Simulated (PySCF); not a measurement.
**NMR shielding calculation of C7H8BFO**

System: C7H8BFO.
Method: GIAO PBE0/pcSseg-1 NMR shielding, non-relativistic, gas phase (PySCF 2.14.0).

The geometry comes from this level: GFN2-xTB. It belongs to a series of runs on one base structure; here: H on C replaced by isopropenyl. Figures and captions count atoms from 1; the log counts them from 0 in places.

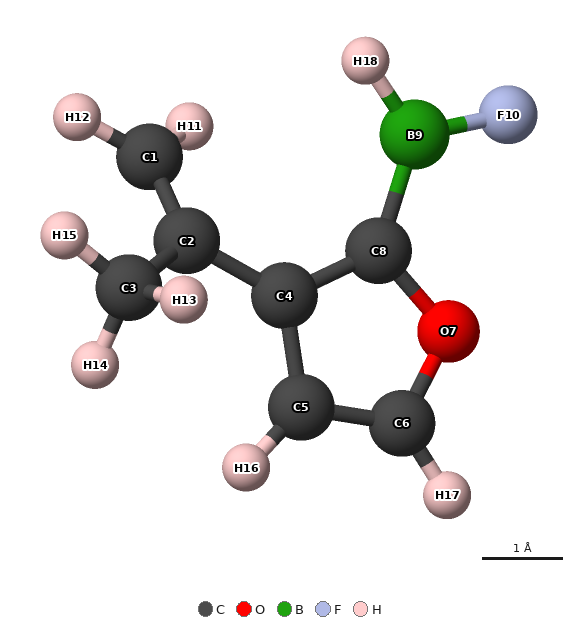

The structure (ball-and-stick view, seen at a tilt; atoms are numbered from 1 in the order of the input). Bond lengths as drawn: B–C 1.53 Å, B–F 1.32 Å, B–H 1.17 Å, C–C 1.33 to 1.50 Å, C–H 1.07 to 1.09 Å and C–O 1.33 to 1.37 Å.

Summary:

| quantity | value |
| --- | --- |
| outcome | converged |
| total energy | −470.910681 hartree |
| HOMO | −6.87 eV |
| LUMO | −1.62 eV |
| dipole moment | 3.10 D |
| isotropic shielding, C | 27.1 to 161.9 ppm |
| isotropic shielding, O | 20.6 ppm |
| isotropic shielding, B | 62.0 ppm |
| isotropic shielding, F | 224.6 ppm |
| isotropic shielding, H | 24.0 to 29.7 ppm |
| hardware | 1 CPU thread, shared host |
| wall time | 42 s |
| peak memory | 0.86 GiB |

Input file:
```
{"job": {"kind": "nmr", "xc": "PBE0", "basis": "pcSseg-1"}, "charge": 0, "multiplicity": 1}
C      1.600512     0.958139     0.936313
C      1.127083     0.143197    -0.000536
C      1.989804    -0.397499    -1.103388
C     -0.254531    -0.324010     0.009750
C     -0.690282    -1.626315    -0.333956
C     -2.042363    -1.629393    -0.155464
O     -2.474868    -0.442964     0.253444
C     -1.399676     0.391120     0.361029
B     -1.619857     1.865946     0.712356
F     -2.827684     2.265736     1.069740
H      0.987819     1.300104     1.750692
H      2.623524     1.293716     0.921930
H      1.496909    -0.273411    -2.065957
H      2.168858    -1.461682    -0.953921
H      2.948731     0.112594    -1.125133
H     -0.084765    -2.451579    -0.647480
H     -2.773374    -2.403276    -0.293550
H     -0.784600     2.685895     0.652475
```

The first line tells a small driver script what to run in PySCF; the rest is the geometry in Å.

Launch command:
```bash
OMP_NUM_THREADS=1 python <driver script> task.json out
```

The program's output:
```
coarse grid: 15824 points
cycle   1  E = -470.7601787514  dE =  1.697e+00  |g| = 6.178e-01  |ddm| = 4.086e+00
cycle   2  E = -470.7113980225  dE =  4.878e-02  |g| = 8.568e-01  |ddm| = 1.191e+00
cycle   3  E = -470.8343924719  dE = -1.230e-01  |g| = 1.114e-01  |ddm| = 7.081e-01
cycle   4  E = -470.8363462293  dE = -1.954e-03  |g| = 5.351e-02  |ddm| = 1.392e-01
cycle   5  E = -470.8369511520  dE = -6.049e-04  |g| = 2.133e-02  |ddm| = 7.125e-02
cycle   6  E = -470.8370524891  dE = -1.013e-04  |g| = 4.400e-03  |ddm| = 2.198e-02
cycle   7  E = -470.8370562220  dE = -3.733e-06  |g| = 1.187e-03  |ddm| = 4.250e-03
final grid: 155456 points
cycle   8  E = -470.9106522341  dE = -5.756e-05  |g| = 1.176e-02  |ddm| = 5.262e-02
cycle   9  E = -470.9106068341  dE =  4.540e-05  |g| = 1.927e-02  |ddm| = 2.417e-02
cycle  10  E = -470.9106790644  dE = -7.223e-05  |g| = 2.927e-03  |ddm| = 1.666e-02
cycle  11  E = -470.9106810105  dE = -1.946e-06  |g| = 4.466e-04  |ddm| = 2.935e-03
cycle  12  E = -470.9106810460  dE = -3.542e-08  |g| = 2.190e-04  |ddm| = 5.836e-04
cycle  13  E = -470.9106810579  dE = -1.197e-08  |g| = 4.737e-05  |ddm| = 2.662e-04
cycle  14  E = -470.9106810585  dE = -5.314e-10  |g| = 1.415e-05  |ddm| = 5.118e-05
```

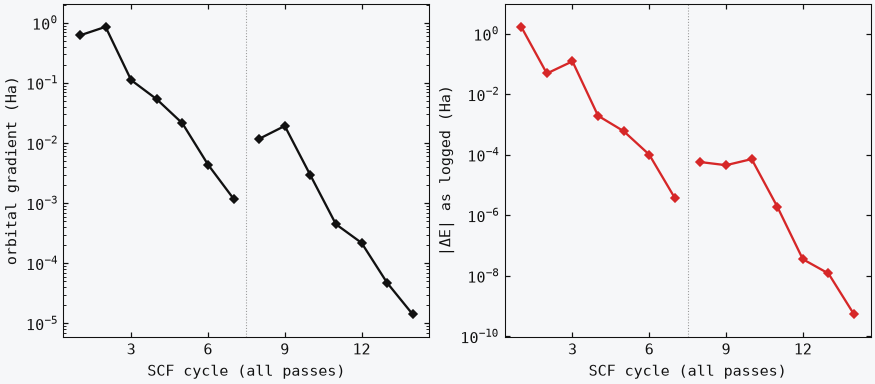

Convergence of the self-consistent field: orbital gradient and size of the energy change against the SCF cycle. The dotted line marks the change from a coarse to the final integration grid. The first 7 cycles use a coarse grid, the final grid takes over at cycle 8, and the field converges after 14 cycles in all.

```
converged SCF energy = -470.9106810585

GIAO shielding tensors (ppm)
atom      isotropic    diamagn.    paramagn.     s11        s22        s33       span
  0 C       60.636     254.530    -193.893    -32.033     67.321    146.620    178.653
  1 C       43.226     258.476    -215.250    -75.141     46.227    158.591    233.732
  2 C      161.908     246.700     -84.792    145.619    154.725    185.380     39.760
  3 C       27.063     257.706    -230.643    -56.817     -2.836    140.843    197.660
  4 C       69.866     252.249    -182.383    -15.745     67.675    157.669    173.414
  5 C       32.277     254.268    -221.991    -49.688     38.804    107.717    157.405
  6 O       20.621     400.156    -379.535   -142.507    -59.345    263.716    406.223
  7 C       27.477     256.012    -228.535    -37.791     12.664    107.558    145.349
  8 B       62.026     193.293    -131.268     33.010     61.638     91.430     58.419
  9 F      224.551     463.536    -238.985     30.684    121.723    521.246    490.561
 10 H       26.118      33.432      -7.314     22.236     25.085     31.032      8.796
 11 H       26.176      30.859      -4.684     24.171     24.437     29.919      5.748
 12 H       29.688      29.783      -0.095     26.119     28.605     34.341      8.221
 13 H       29.226      29.474      -0.249     24.758     28.275     34.644      9.886
 14 H       29.532      29.164       0.368     25.265     28.403     34.929      9.663
 15 H       24.962      33.502      -8.539     22.360     24.527     27.999      5.639
 16 H       23.979      29.814      -5.835     20.977     25.162     25.798      4.821
 17 H       26.384      31.060      -4.676     23.212     26.851     29.089      5.877
```

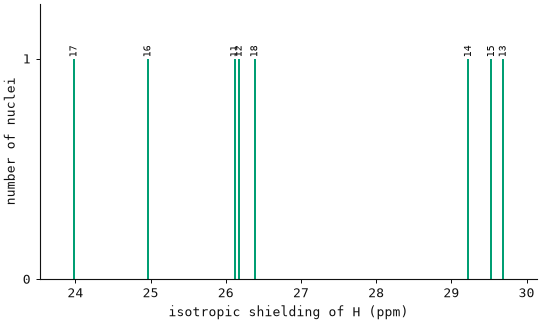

Isotropic shieldings of the hydrogen nuclei in this fixed geometry, labelled by atom number; shielding grows to the right, so chemical shift grows to the left. The least shielded is H17 (24.0 ppm), the most shielded H13 (29.7 ppm).

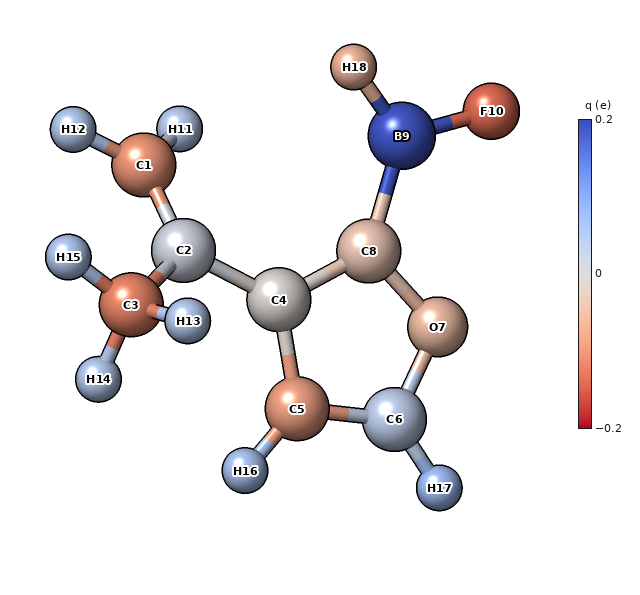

Hirshfeld charges, as the colour of each atom (ball-and-stick view, seen at a tilt; atoms are numbered from 1 in the order of the input). By element: C −0.11 to +0.03, O −0.05, B +0.19, F −0.14 and H −0.06 to +0.07 e.

Hardware: one thread of Arm Neoverse V1. The machine was shared with other jobs.
